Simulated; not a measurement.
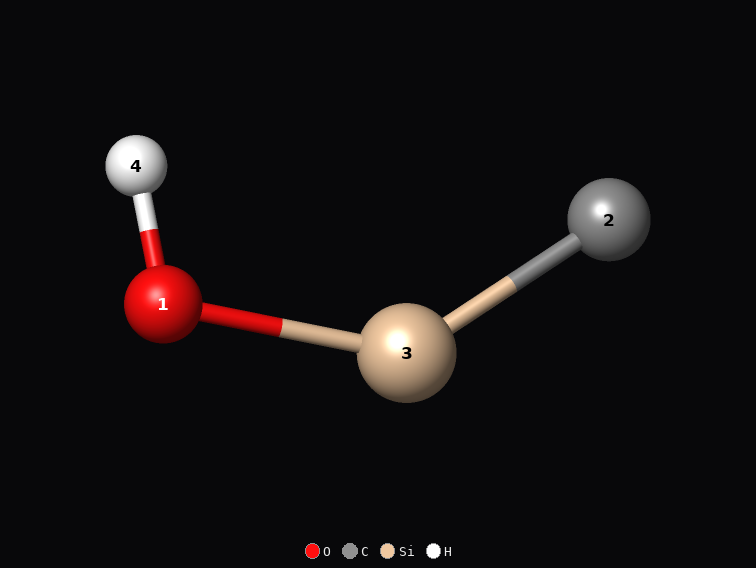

Numbered structure. State: charge −1, singlet. The geometry was computed by an optimisation with PBE0-D4/def2-TZVPD. No frequency run is at hand to confirm it as a minimum.

Estimate the angles Si3–O1–H4, O1–Si3–C2.

| angle | degrees |
| --- | --- |
| Si3–O1–H4 | 110.0 |
| O1–Si3–C2 | 136.5 |

Time and hardware: the PBE0-D4/def2-TZVPD run behind this (4 atoms in its input) took 19 s (wall time) on 2 threads of Arm Neoverse V2. The host was shared, and the program was a development build.
